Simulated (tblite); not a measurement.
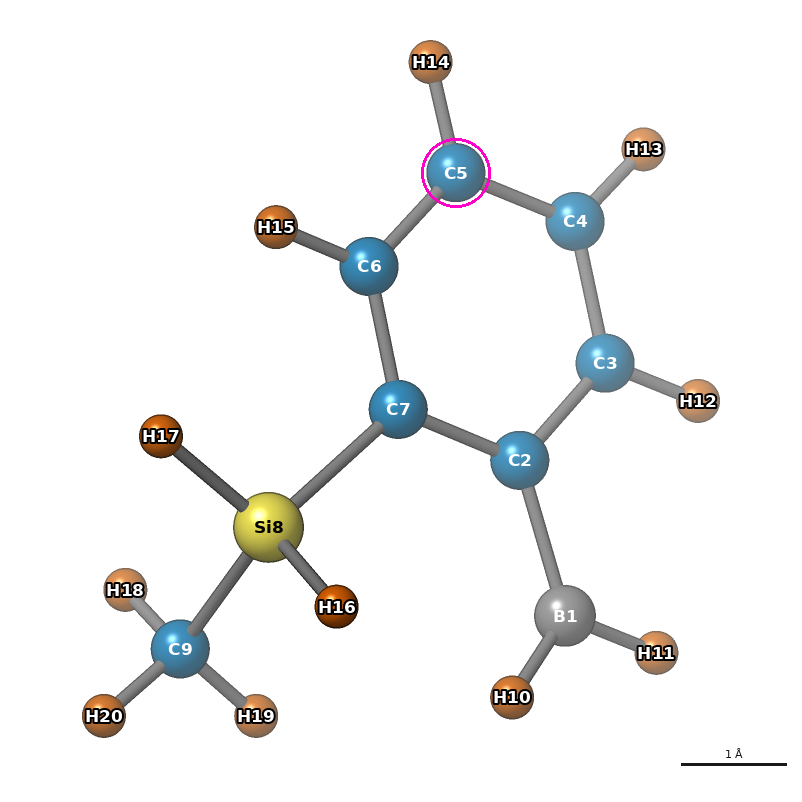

Orthographic view. Atoms fade into the background with distance from the viewer. The computed structure is the end point of a GFN2-xTB optimisation. A GFN2-xTB frequency run at this geometry shows a minimum.

Which atoms are bonded to the circled atom?

The circled atom is C5; it is bonded to C4, C6, H14.

Which two atoms are farthest apart in space?

H13 and H20, 7.72 Å.

Which atom is nearest the viewer?

H16, 2.4 Å in front of the mean position.

What is the shortest path along bonds from the circled atom to H20?

C5–C6–C7–Si8–C9–H20, 5 bonds; through space the two are 6.23 Å apart.

The GFN2-xTB harmonic vibrations run behind this (20 atoms in its input) took 0.87 s (wall time) on one thread of Arm Neoverse V1, with a peak memory of 0.18 GiB. The host was shared with other jobs, which can slow a run.
